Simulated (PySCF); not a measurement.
# H6Pb3Cl radical: EPR parameters

Wanted: EPR parameters for H6Pb3Cl radical (`[Cl][PbH][PbH2][PbH3]`).

Programs: PySCF 2.14.0, with routines of our own; each step states its level. All values are computed. Atoms count from 0.

## (1) The system as given

10 atoms, charge 0, multiplicity 2; geometry from: GFN2-xTB.

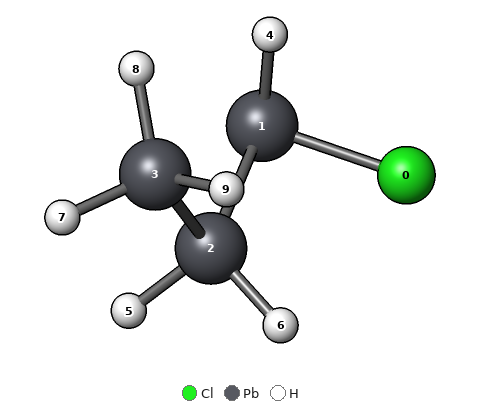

The starting geometry (chlorine green, lead dark grey, hydrogen white); sticks join atoms by distance alone.

## (2) EPR parameters: PBE/cc-pVDZ Pb:x2c-SVPall-s (basis cc-pVDZ with x2c-SVPall-s), spin–orbit

What the job is given:

```
{"job": {"kind": "hepr", "xc": "PBE", "basis": {"default": "cc-pVDZ", "Pb": "x2c-SVPall-s"}, "rel": "so"}, "charge": 0, "multiplicity": 2}
Cl     3.716203    -0.724017     1.514792
Pb     2.904092    -0.081537    -0.811578
Pb     0.199443    -1.193640     0.043675
Pb    -1.888023     0.866460     0.418039
H      2.634392     1.694514    -0.437723
H     -0.454083    -2.341245    -1.169859
H      0.106683    -2.215910     1.495420
H     -3.421405     0.430287    -0.379126
H     -1.508885     2.478901    -0.200837
H     -2.279536     1.090842     2.133434
```

With the program's defaults for keys left out, this is: PBE/cc-pVDZ Pb:x2c-SVPall-s EPR parameters from three collinear SCF solutions, X2C with spin-orbit coupling, screened-nuclear two-electron part, Gaussian nuclei, gas phase.

Launch:

```sh
$ OMP_NUM_THREADS=1 python heavy_run.py task.json out
```

The driver reads the jobs from task.json and runs them one after another.

Log:

```text
spin-free SCF
coarse grid: 47128 points
cycle   1  E = -63119.2404226261  dE = -7.790e-01  |g| = 2.855e-01  |ddm| = 3.263e+00
cycle   2  E = -63118.0461701647  dE =  1.194e+00  |g| = 1.262e+00  |ddm| = 2.821e+00
cycle   3  E = -63119.2902504509  dE = -1.244e+00  |g| = 1.110e-01  |ddm| = 2.360e+00
cycle   4  E = -63119.2847333221  dE =  5.517e-03  |g| = 1.343e-01  |ddm| = 6.997e-01
cycle   5  E = -63119.2999514700  dE = -1.522e-02  |g| = 3.369e-02  |ddm| = 4.810e-01
cycle   6  E = -63119.3007159795  dE = -7.645e-04  |g| = 1.335e-02  |ddm| = 1.237e-01
cycle   7  E = -63119.3008711683  dE = -1.552e-04  |g| = 5.504e-03  |ddm| = 5.065e-02
cycle   8  E = -63119.3008855362  dE = -1.437e-05  |g| = 1.972e-03  |ddm| = 1.556e-02
cycle   9  E = -63119.3008886493  dE = -3.113e-06  |g| = 4.062e-04  |ddm| = 5.764e-03
final grid: 88912 points
cycle  10  E = -63119.5372028209  dE = -1.115e-06  |g| = 9.418e-04  |ddm| = 1.992e-02
cycle  11  E = -63119.5371989253  dE =  3.896e-06  |g| = 2.450e-03  |ddm| = 7.695e-03
cycle  12  E = -63119.5372034225  dE = -4.497e-06  |g| = 2.672e-04  |ddm| = 5.749e-03
cycle  13  E = -63119.5372034695  dE = -4.703e-08  |g| = 7.310e-05  |ddm| = 7.981e-04
cycle  14  E = -63119.5372034731  dE = -3.609e-09  |g| = 1.955e-05  |ddm| = 1.904e-04
converged SCF energy = -63119.5372034731
two-component SCF, magnetisation along principal axis 1
cycle   1  E = -63078.2551837591  dE = -6.308e+04  |FDS-SDF| = 3.977e+02
cycle   2  E = -63155.6834320929  dE = -7.743e+01  |FDS-SDF| = 2.088e-01
cycle   3  E = -63155.6831441684  dE =  2.879e-04  |FDS-SDF| = 5.535e-02
cycle   4  E = -63155.6813891648  dE =  1.755e-03  |FDS-SDF| = 7.869e-02
cycle   5  E = -63155.6836650038  dE = -2.276e-03  |FDS-SDF| = 2.357e-02
cycle   6  E = -63155.6838859380  dE = -2.209e-04  |FDS-SDF| = 6.335e-03
cycle   7  E = -63155.6838982655  dE = -1.233e-05  |FDS-SDF| = 1.503e-03
cycle   8  E = -63155.6838988482  dE = -5.827e-07  |FDS-SDF| = 7.839e-04
cycle   9  E = -63155.6838990316  dE = -1.834e-07  |FDS-SDF| = 4.106e-04
cycle  10  E = -63155.6838990941  dE = -6.252e-08  |FDS-SDF| = 6.861e-05
cycle  11  E = -63155.6838990962  dE = -2.052e-09  |FDS-SDF| = 4.030e-05
converged, E = -63155.6838990962
two-component SCF, magnetisation along principal axis 2
cycle   1  E = -63078.2551837590  dE = -6.308e+04  |FDS-SDF| = 3.977e+02
cycle   2  E = -63155.6834752819  dE = -7.743e+01  |FDS-SDF| = 2.088e-01
cycle   3  E = -63155.6831594532  dE =  3.158e-04  |FDS-SDF| = 5.595e-02
cycle   4  E = -63155.6813001542  dE =  1.859e-03  |FDS-SDF| = 8.048e-02
cycle   5  E = -63155.6837201942  dE = -2.420e-03  |FDS-SDF| = 2.339e-02
cycle   6  E = -63155.6839360425  dE = -2.158e-04  |FDS-SDF| = 6.371e-03
cycle   7  E = -63155.6839484488  dE = -1.241e-05  |FDS-SDF| = 1.527e-03
cycle   8  E = -63155.6839490487  dE = -5.999e-07  |FDS-SDF| = 8.074e-04
cycle   9  E = -63155.6839492449  dE = -1.962e-07  |FDS-SDF| = 4.225e-04
cycle  10  E = -63155.6839493115  dE = -6.660e-08  |FDS-SDF| = 7.210e-05
cycle  11  E = -63155.6839493138  dE = -2.256e-09  |FDS-SDF| = 4.748e-05
converged, E = -63155.6839493138
two-component SCF, magnetisation along principal axis 3
cycle   1  E = -63078.2551837587  dE = -6.308e+04  |FDS-SDF| = 3.977e+02
cycle   2  E = -63155.6835186271  dE = -7.743e+01  |FDS-SDF| = 2.089e-01
cycle   3  E = -63155.6831494136  dE =  3.692e-04  |FDS-SDF| = 5.738e-02
cycle   4  E = -63155.6811084295  dE =  2.041e-03  |FDS-SDF| = 8.412e-02
cycle   5  E = -63155.6837774186  dE = -2.669e-03  |FDS-SDF| = 2.351e-02
cycle   6  E = -63155.6839915412  dE = -2.141e-04  |FDS-SDF| = 6.604e-03
cycle   7  E = -63155.6840046856  dE = -1.314e-05  |FDS-SDF| = 1.582e-03
cycle   8  E = -63155.6840053234  dE = -6.378e-07  |FDS-SDF| = 8.207e-04
cycle   9  E = -63155.6840055284  dE = -2.050e-07  |FDS-SDF| = 4.144e-04
cycle  10  E = -63155.6840055929  dE = -6.451e-08  |FDS-SDF| = 6.510e-05
cycle  11  E = -63155.6840055942  dE = -1.295e-09  |FDS-SDF| = 3.104e-05
converged, E = -63155.6840055942

g tensor 1.87855 2.01947 2.47729   isotropic 2.12510

Hyperfine (MHz)
atom isotope      a_iso        A1        A2        A3
  0   35Cl       25.42      13.64      28.30      34.33
  1  207Pb     3503.27    2985.68    3450.82    4073.30
  2  207Pb     2179.07    1913.87    2014.52    2608.81
  3  207Pb     1515.63    1343.52    1386.48    1816.88
  4     1H      113.55     109.27     110.37     121.03
  5     1H       30.80      29.11      29.49      33.79
  6     1H       21.25      18.55      20.48      24.71
  7     1H       74.25      72.52      73.51      76.71
  8     1H       -7.67     -15.36     -14.56       6.90
  9     1H       46.12      45.15      46.45      46.74

Field gradients (au) and densities at the nuclei (bohr^-3)
atom        Vxx        Vyy        Vzz        centre      nuclear mean
  0 Cl    -0.1978    -1.2187     1.4165       2814.854       2814.799
  1 Pb     2.9997     5.0833    -8.0829    2417332.585    2327163.513
  2 Pb    -2.7780    -3.6453     6.4233    2417281.716    2327114.728
  3 Pb    -1.4237    -1.7610     3.1847    2417257.508    2327091.508
  4 H     -0.0389    -0.0416     0.0805          0.310          0.310
  5 H     -0.0454    -0.0489     0.0943          0.312          0.312
  6 H     -0.0473    -0.0516     0.0989          0.312          0.312
  7 H     -0.0485    -0.0492     0.0977          0.310          0.310
  8 H     -0.0509    -0.0521     0.1030          0.313          0.313
  9 H     -0.0499    -0.0508     0.1007          0.311          0.311
without picture change
  1 Pb                         -10.5857                   6630110.382
  2 Pb                           8.2932                   6629968.598
  3 Pb                           4.1216                   6629901.644
```

Run time: 13 min. Hardware: 1 thread of Intel Xeon at 2.50GHz, shared host; peak memory 1.8 GiB.

Key values:

```tsv
quantity	value
g(iso)	2.1251
```

Mulliken spin populations:

```tsv
atom	value (e)
Cl0	0.12
Pb1	0.29
Pb2	0.26
Pb3	0.14
H4	0.09
H5	0.01
H6	0.01
H7	0.05
H8	0.00
H9	0.03
```

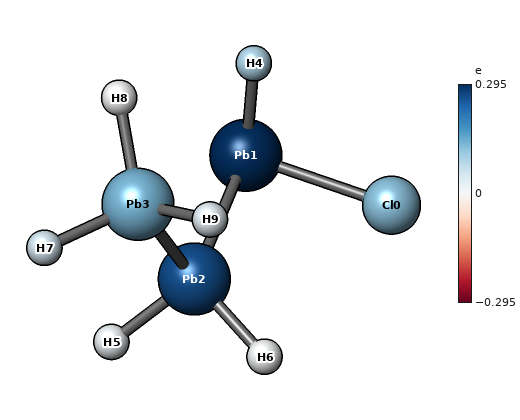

Mulliken spin populations, as colours on the atoms.

## (3) EPR parameters: PBE/x2c-SVPall-s, spin–orbit

What the job is given:

```
{"job": {"kind": "hepr", "xc": "PBE", "basis": "x2c-SVPall-s", "rel": "so", "aux_beta": 3.0}, "charge": 0, "multiplicity": 2}
Cl     3.679041    -0.716777     1.499644
Pb     2.875051    -0.080722    -0.803462
Pb     0.197449    -1.181704     0.043238
Pb    -1.869143     0.857795     0.413859
H      2.608048     1.677569    -0.433346
H     -0.449542    -2.317833    -1.158160
H      0.105616    -2.193751     1.480466
H     -3.387191     0.425984    -0.375335
H     -1.493796     2.454112    -0.198829
H     -2.256741     1.079934     2.112100
```

With the program's defaults for keys left out, this is: PBE/x2c-SVPall-s EPR parameters from three collinear SCF solutions, X2C with spin-orbit coupling, screened-nuclear two-electron part, Gaussian nuclei, gas phase.

Log:

```text
spin-free SCF
coarse grid: 47128 points
cycle   1  E = -63120.8714172653  dE = -7.155e-01  |g| = 2.978e-01  |ddm| = 2.913e+00
cycle   2  E = -63119.9547200611  dE =  9.167e-01  |g| = 1.136e+00  |ddm| = 2.185e+00
cycle   3  E = -63120.9171459356  dE = -9.624e-01  |g| = 1.116e-01  |ddm| = 1.964e+00
cycle   4  E = -63120.9173870431  dE = -2.411e-04  |g| = 1.122e-01  |ddm| = 5.604e-01
cycle   5  E = -63120.9261255148  dE = -8.738e-03  |g| = 3.939e-02  |ddm| = 3.601e-01
cycle   6  E = -63120.9271610803  dE = -1.036e-03  |g| = 1.389e-02  |ddm| = 1.209e-01
cycle   7  E = -63120.9273338083  dE = -1.727e-04  |g| = 4.929e-03  |ddm| = 4.536e-02
cycle   8  E = -63120.9273459398  dE = -1.213e-05  |g| = 2.067e-03  |ddm| = 1.335e-02
cycle   9  E = -63120.9273487917  dE = -2.852e-06  |g| = 4.947e-04  |ddm| = 5.026e-03
final grid: 88912 points
cycle  10  E = -63121.1636128084  dE = -8.858e-07  |g| = 1.211e-03  |ddm| = 1.979e-02
cycle  11  E = -63121.1636068987  dE =  5.910e-06  |g| = 3.165e-03  |ddm| = 7.294e-03
cycle  12  E = -63121.1636137174  dE = -6.819e-06  |g| = 3.226e-04  |ddm| = 5.370e-03
cycle  13  E = -63121.1636137824  dE = -6.499e-08  |g| = 7.799e-05  |ddm| = 7.786e-04
cycle  14  E = -63121.1636137861  dE = -3.754e-09  |g| = 1.951e-05  |ddm| = 1.689e-04
converged SCF energy = -63121.1636137861
two-component SCF, magnetisation along principal axis 1
cycle   1  E = -63079.8961689441  dE = -6.308e+04  |FDS-SDF| = 3.976e+02
cycle   2  E = -63157.2595260571  dE = -7.736e+01  |FDS-SDF| = 2.019e-01
cycle   3  E = -63157.2592835795  dE =  2.425e-04  |FDS-SDF| = 5.315e-02
cycle   4  E = -63157.2577842609  dE =  1.499e-03  |FDS-SDF| = 7.406e-02
cycle   5  E = -63157.2597518771  dE = -1.968e-03  |FDS-SDF| = 2.232e-02
cycle   6  E = -63157.2599454369  dE = -1.936e-04  |FDS-SDF| = 5.649e-03
cycle   7  E = -63157.2599546776  dE = -9.241e-06  |FDS-SDF| = 1.305e-03
cycle   8  E = -63157.2599550890  dE = -4.113e-07  |FDS-SDF| = 6.783e-04
cycle   9  E = -63157.2599552150  dE = -1.260e-07  |FDS-SDF| = 3.620e-04
cycle  10  E = -63157.2599552615  dE = -4.654e-08  |FDS-SDF| = 5.513e-05
cycle  11  E = -63157.2599552630  dE = -1.513e-09  |FDS-SDF| = 3.232e-05
converged, E = -63157.2599552630
two-component SCF, magnetisation along principal axis 2
cycle   1  E = -63079.8961689443  dE = -6.308e+04  |FDS-SDF| = 3.976e+02
cycle   2  E = -63157.2595687932  dE = -7.736e+01  |FDS-SDF| = 2.019e-01
cycle   3  E = -63157.2593024447  dE =  2.663e-04  |FDS-SDF| = 5.369e-02
cycle   4  E = -63157.2577172055  dE =  1.585e-03  |FDS-SDF| = 7.568e-02
cycle   5  E = -63157.2598051271  dE = -2.088e-03  |FDS-SDF| = 2.215e-02
cycle   6  E = -63157.2599943038  dE = -1.892e-04  |FDS-SDF| = 5.682e-03
cycle   7  E = -63157.2600036253  dE = -9.322e-06  |FDS-SDF| = 1.323e-03
cycle   8  E = -63157.2600040463  dE = -4.209e-07  |FDS-SDF| = 6.981e-04
cycle   9  E = -63157.2600041808  dE = -1.345e-07  |FDS-SDF| = 3.729e-04
cycle  10  E = -63157.2600042307  dE = -4.988e-08  |FDS-SDF| = 5.855e-05
cycle  11  E = -63157.2600042321  dE = -1.382e-09  |FDS-SDF| = 3.831e-05
converged, E = -63157.2600042321
two-component SCF, magnetisation along principal axis 3
cycle   1  E = -63079.8961689444  dE = -6.308e+04  |FDS-SDF| = 3.976e+02
cycle   2  E = -63157.2596055736  dE = -7.736e+01  |FDS-SDF| = 2.019e-01
cycle   3  E = -63157.2592926102  dE =  3.130e-04  |FDS-SDF| = 5.504e-02
cycle   4  E = -63157.2575508182  dE =  1.742e-03  |FDS-SDF| = 7.918e-02
cycle   5  E = -63157.2598553479  dE = -2.305e-03  |FDS-SDF| = 2.224e-02
cycle   6  E = -63157.2600416613  dE = -1.863e-04  |FDS-SDF| = 5.907e-03
cycle   7  E = -63157.2600515935  dE = -9.932e-06  |FDS-SDF| = 1.382e-03
cycle   8  E = -63157.2600520471  dE = -4.536e-07  |FDS-SDF| = 7.167e-04
cycle   9  E = -63157.2600521937  dE = -1.466e-07  |FDS-SDF| = 3.655e-04
cycle  10  E = -63157.2600522412  dE = -4.750e-08  |FDS-SDF| = 5.202e-05
cycle  11  E = -63157.2600522421  dE = -8.295e-10  |FDS-SDF| = 2.549e-05
converged, E = -63157.2600522421

g tensor 1.88502 2.02317 2.46370   isotropic 2.12396

Hyperfine (MHz)
atom isotope      a_iso        A1        A2        A3
  0   35Cl       28.20      14.06      31.68      38.85
  1  207Pb     3742.68    3218.98    3673.69    4335.37
  2  207Pb     2227.16    1966.80    2062.93    2651.74
  3  207Pb     1442.96    1282.05    1321.48    1725.33
  4     1H      116.88     112.78     113.92     123.94
  5     1H       28.77      26.81      27.80      31.70
  6     1H       19.63      16.94      19.14      22.82
  7     1H       69.05      67.49      68.34      71.32
  8     1H       -7.44     -14.03     -13.13       4.83
  9     1H       41.82      41.00      41.99      42.48

Field gradients (au) and densities at the nuclei (bohr^-3)
atom        Vxx        Vyy        Vzz        centre      nuclear mean
  0 Cl    -0.2254    -1.4510     1.6764       3056.301       3056.260
  1 Pb     2.9067     4.9810    -7.8876    2417320.166    2327151.406
  2 Pb    -2.6766    -3.5633     6.2399    2417269.724    2327103.032
  3 Pb    -1.3872    -1.7254     3.1126    2417246.212    2327080.479
  4 H     -0.0416    -0.0445     0.0861          0.313          0.313
  5 H     -0.0489    -0.0523     0.1012          0.315          0.315
  6 H     -0.0509    -0.0551     0.1060          0.315          0.315
  7 H     -0.0521    -0.0527     0.1048          0.313          0.313
  8 H     -0.0547    -0.0558     0.1105          0.316          0.316
  9 H     -0.0536    -0.0545     0.1081          0.314          0.314
without picture change
  1 Pb                         -10.3439                   6630089.221
  2 Pb                           8.0709                   6629948.586
  3 Pb                           4.0351                   6629883.549
```

It took 11 min on 1 thread of Intel Xeon at 2.50GHz, shared host; peak memory 1.8 GiB.

All coordinates were scaled by 0.99, so these values belong to a distorted geometry and are kept out of the summary.

## (4) EPR parameters: PBE/3-21G (basis 3-21G; max_cycle 87), spin–orbit

What the job is given:

```
{"job": {"kind": "hepr", "xc": "PBE", "basis": "3-21G", "rel": "so", "scf": {"max_cycle": 87}}, "charge": 0, "multiplicity": 2}
Cl     3.716203    -0.724017     1.514792
Pb     2.904092    -0.081537    -0.811578
Pb     0.199443    -1.193640     0.043675
Pb    -1.888023     0.866460     0.418039
H      2.634392     1.694514    -0.437723
H     -0.454083    -2.341245    -1.169859
H      0.106683    -2.215910     1.495420
H     -3.421405     0.430287    -0.379126
H     -1.508885     2.478901    -0.200837
H     -2.279536     1.090842     2.133434
```

Method: PBE/3-21G.

Log:

```text
KeyError: 'Element pb (Z=82) not found in basis 3-21G version 1'
```

Run time: 0.15 s. Hardware: 1 thread of Intel Xeon at 2.50GHz, shared host.

Diagnosis: The basis 3-21G has no functions for an element of the molecule, so the input was refused before any integral. The remedy is to choose a basis that covers all elements.

## (5) Results

| quantity | value |
| --- | --- |
| g(iso) (step 2, PBE/cc-pVDZ Pb:x2c-SVPall-s (basis cc-pVDZ with x2c-SVPall-s), spin–orbit) | 2.1251 |
| a(iso) (step 2, PBE/cc-pVDZ Pb:x2c-SVPall-s (basis cc-pVDZ with x2c-SVPall-s), spin–orbit) | 207Pb Pb1 3503.3, 207Pb Pb2 2179.1, 207Pb Pb3 1515.6 MHz |
| runs | 1 failed, 1 ended on unsound input |

**Reading.** The geometry comes from tight binding, which is rough for metal atoms, and these values hang on it.
